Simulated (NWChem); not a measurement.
# C₂H₆AlN: optimise calculation

System: C₂H₆AlN, SMILES CC#[N+][AlH3-].
Method: HF/6-31G*, RHF (NWChem 7.3.0).

The geometry comes from this level: PBE0-D4/def2-TZVP.

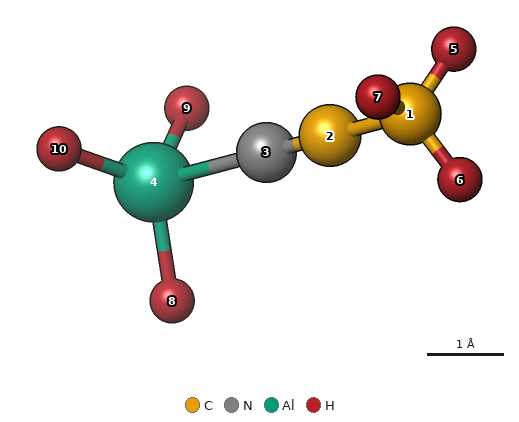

Fig. 1: The structure (ball-and-stick view, seen at a tilt; atoms are numbered from 1 in the order of the input). Sticks mark near contacts. Bond lengths as drawn: Al–H 1.60 Å, Al–N 2.02 Å, C–C 1.44 Å, C–H 1.09 Å and C–N 1.14 Å.

What the run reported:

- outcome: refused by the program
- hardware: 1 thread of AMD EPYC (Zen 5), 32 GiB of memory available, shared host

What went wrong:

The program refused the input: “geom_binvr: #indep variables incorrect”

The input:
```
start geom
title "C2H6AlN"
memory total 2200 mb

geometry units angstroms
 C    -0.999500    1.544300   -1.216600
 C    -0.344500    0.533500   -0.424400
 N     0.175300   -0.267700    0.204000
 Al    1.099600   -1.682300    1.317900
 H    -1.498900    2.258500   -0.560000
 H    -1.738400    1.077100   -1.869700
 H    -0.261100    2.069000   -1.825000
 H     0.538100   -2.991100    0.588600
 H     0.491000   -1.317100    2.752000
 H     2.621300   -1.275300    1.036200
end

basis spherical bse
 C library 6-31G*
 N library 6-31G*
 Al library 6-31G*
 H library 6-31G*
end

scf
 thresh 1e-07
 maxiter 80
 print low
end

driver
 maxiter 60
end

freq
 temp 3 298.15 400 700
end

task scf optimize
task scf frequencies
```

Launched with:
```bash
nwchem geom.nw > geom.out
```

Output:
```
Northwest Computational Chemistry Package (NWChem) 7.3.0
             --------------------------------------------------------

           Job information
           ---------------

    nwchem branch   = 7.3.0
    use scalapack   = T
    input           = geom.nw
    prefix          = geom.
    data base       = ./geom.db
    status          = startup
    nproc           =        1

           Memory information
           ------------------

    heap     =     72089596 doubles =      550.0 Mbytes
    stack    =     72089601 doubles =      550.0 Mbytes
    global   =    144179200 doubles =     1100.0 Mbytes (distinct from heap & stack)
    total    =    288358397 doubles =     2200.0 Mbytes
    verify   = yes
    hardfail = no

           Directory information
           ---------------------

  0 permanent = .
  0 scratch   = .

                                NWChem Input Module
                                -------------------

                                      C2H6AlN
                                      -------

 Scaling coordinates for geometry "geometry" by  1.889725989
 (inverse scale =  0.529177249)

 C1  symmetry detected

          ------
          auto-z
          ------
  Looking for out-of-plane bends
 !! There are insufficient internal variables: expected    23 got    24
 !! Either AUTOZ failed or your geometry has changed so much that the
 !! coordinates should be regenerated.
 ------------------------------------------------------------------------
 geom_binvr: #indep variables incorrect             2300024
 ------------------------------------------------------------------------
 ------------------------------------------------------------------------
  current input line :
    16: end
 ------------------------------------------------------------------------
 ------------------------------------------------------------------------
 There is an error related to the specified geometry
 ------------------------------------------------------------------------

0:geom_binvr: #indep variables incorrect:Received an Error in Communication
  Errorcode: 2300024
```

The NWChem run behind this (10 atoms in its input) lasted 0.5 s of wall time on one thread of AMD EPYC 9R45 (Zen 5). The machine was shared with other jobs, which can slow a run.
